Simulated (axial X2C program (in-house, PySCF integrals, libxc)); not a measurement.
Relativistic diatomic calculation, with input and output: CdGa

System: CdGa, single determinant with M_S = 1/2 and |Λ| = 1.
Method: PBE0, spin-free X2C-1e, Cd dyall-cv3z, Ga dyall-cv3z (cores contracted) (axial X2C program (in-house, PySCF integrals, libxc)).

### Input file
```
{"zs": [48, 31], "q": 0, "bas": ["dyall-cv3z", "dyall-cv3z"], "levels": ["PBE0", "HF", "PW91"], "cc": true, "r0": 2.6, "thr": -1.0, "nmax": 90, "npts": 10, "nst": 2, "ntry": 6}
```

The line is the task of a batch: nuclear charges, charge, bases, the levels to run, a first guess of the distance and further settings. This report covers PBE0 without spin-orbit coupling. The log is that of the reference distance 2.857 Å, started from orbitals converged before.

The run was one of a batch that the task file lists, launched with:
```bash
python <driver script> task.json out
```

### Log
```
spin-free X2C-1e  PBE0
basis functions 258  fitting functions 1275  grid points 5805
iter        total energy     max residual
   1      -7537.344306942     1.82e-05
   2      -7537.344306965     1.86e-05
   3      -7537.344306974     7.26e-06
   4      -7537.344306984     5.34e-06
   5      -7537.344306987     1.57e-06
   6      -7537.344306988     7.67e-07
converged
one-electron -10967.07305646  Coulomb 3385.61797858  exact exchange -56.93204061  xc functional -174.56646041  nuclear repulsion 275.60927191
```

### The points of the curve

```tsv
R (Å)	E (hartree)	dipole (D; origin at the first atom, positive when the second is positive)	highest filled (eV)	lowest empty (eV)
2.686	−7537.343369	−0.73	−3.90	−2.40
2.771	−7537.344152	−0.72	−3.85	−2.36
2.857	−7537.344307	−0.71	−3.82	−2.32
2.957	−7537.343953	−0.70	−3.78	−2.28
3.057	−7537.343236	−0.69	−3.76	−2.25
```

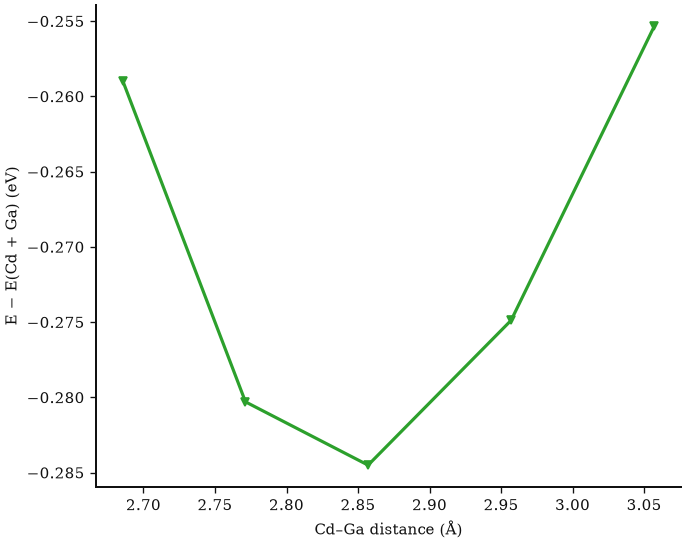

Fig. 1: Energy at 5 bond lengths, for one set of occupations held fixed; the line joins the points. A polynomial of degree 3 through 5 points gives rₑ = 2.840 Å, ωₑ = 104.3 cm⁻¹ and Bₑ = 0.04867 cm⁻¹. The minimum lies 0.28 eV below Cd + Ga, each computed as one determinant at the same level.

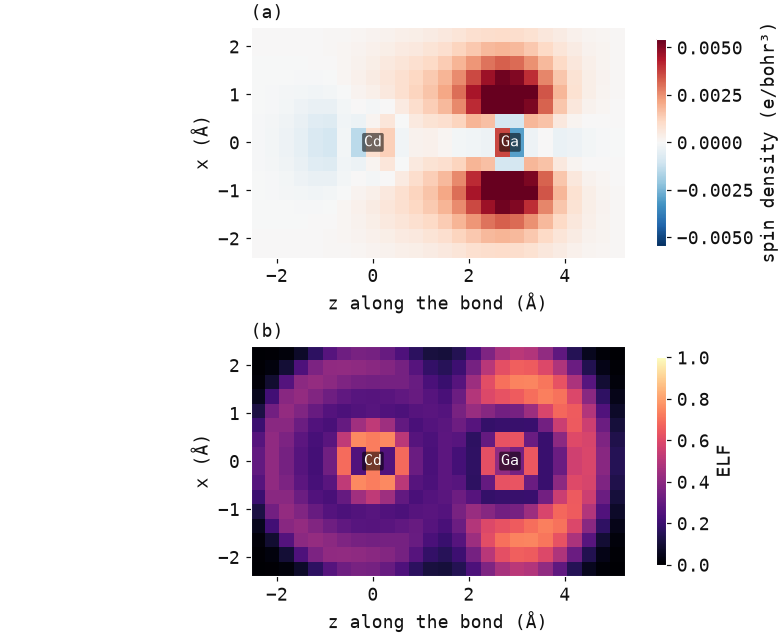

Fig. 2: (a) spin density; (b) electron localisation function, in a plane that holds the axis, at 2.86 Å, on points 0.3 Å apart (one half computed, the other mirrored); the structure near the nuclei is finer than these points.

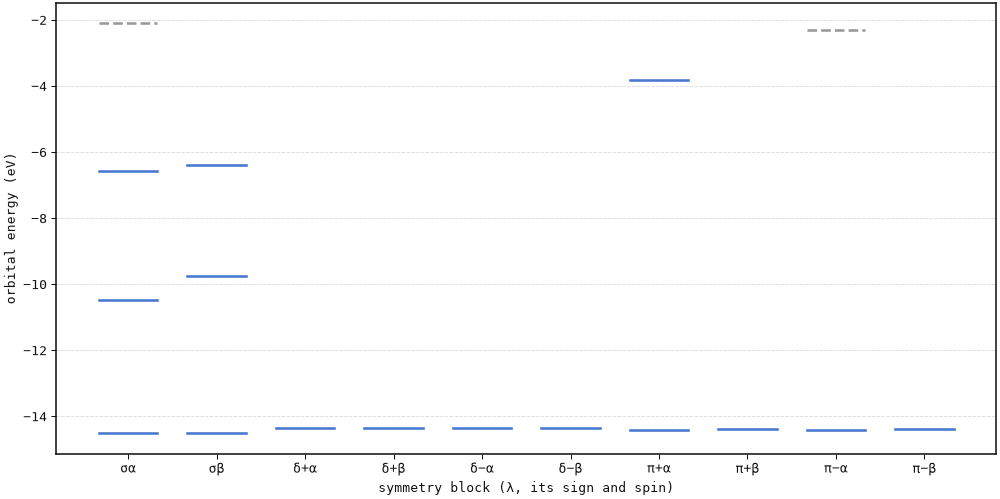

Fig. 3: Orbital energies near the frontier at 2.86 Å, filled (solid) and empty (dashed); a label such as π−α means λ = −1 and α spin. The highest filled orbital (π+α; 81 % Ga p, 17 % Cd p) lies at −3.82 eV, the lowest empty one (π−α; 75 % Ga p, 23 % Cd p) at −2.32 eV.

### Summary

- outcome: converged
- bond length rₑ: 2.840 Å
- ωₑ: 104.3 cm⁻¹
- energy at the minimum: −7537.34432 hartree
- depth below the fragments: 0.28 eV
- largest ⟨S²⟩ along the curve: 0.75
- hardware: 1 CPU thread, shared host
- wall time: 7.5 s

### Notes

Limits: 5 of the 10 points asked for were kept.
